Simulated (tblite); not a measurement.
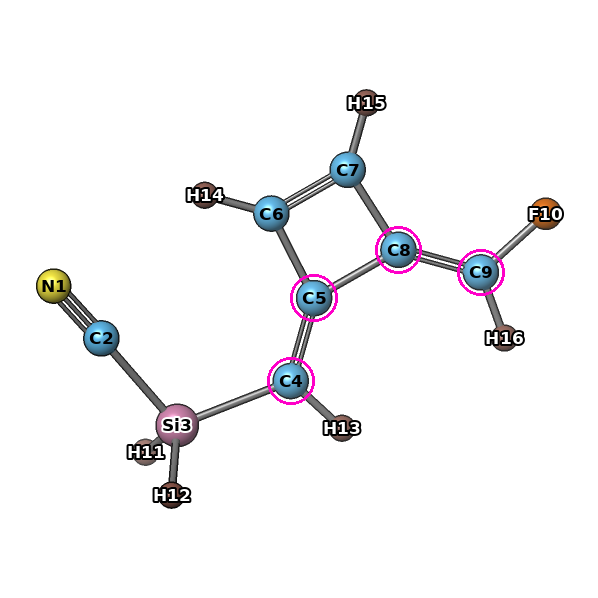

Depth is shown by fading: the farther an atom, the more it takes the colour of the background. Circles mark the stereogenic atoms. The geometry was computed by an optimisation with GFN2-xTB. A GFN2-xTB frequency run at this geometry shows a minimum.

Question: Assign CIP descriptors.

Answer: C4=C5: E; C8=C9: E.

Question: Give a SMILES with the stereochemistry.

Answer: N#C[SiH2]/C=C1C=CC\1=C/F

Cost: the GFN2-xTB harmonic vibrations run behind this (16 atoms in its input) took 1.1 s of wall time on one thread of Arm Neoverse N1, with a peak memory of 0.18 GiB. The host was shared, so the time is rough.
